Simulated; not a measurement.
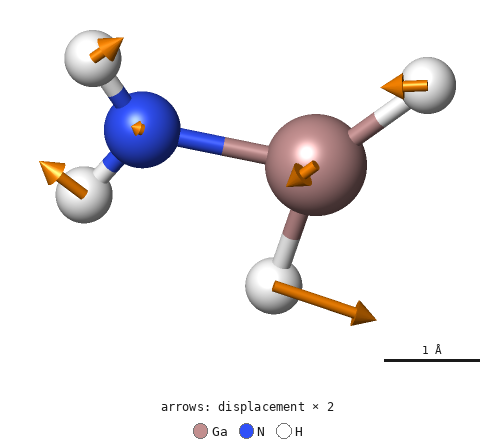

A relaxation of GaNH$_{4}$. The starting structure is drawn; orange arrows show the displacements, magnified 2 times. The two geometries are superimposed by the best rigid fit.

Style: ball-and-stick. Shown from a free direction.

The run was meant to prepare an end point of a later path (reaction) calculation, from a guessed geometry; whether the relaxed structure still is that end point isn't judged here.

Computed with RKS PBE0/def2-SVP. Set-up: no spin polarisation; force threshold 0.03 eV/Å; at most 50 steps.

Describe the change and its energy.

Answer. After 5 geometry steps the energy has fallen by 50.3 kJ/mol. The largest force component goes from 1.6 to 0.013 eV/Å. The atom that moves furthest after the best rigid fit is an H atom (0.58 Å). By element the largest moves are H 0.58 Å, Ga 0.21 Å, N 0.07 Å. Among the contacts that change: Ga–N 1.867 → 1.811 Å, Ga–H 1.551 → 1.564 Å. Among the angles between lasting bonds that change: N–Ga–H 84.7° → 116.8°, H–Ga–H 147.1° → 126.5°, N–Ga–H 128.2° → 116.8°. The run took 13 s on 1 thread of Arm Neoverse V1, on a shared host, peak memory 0.12 GiB.
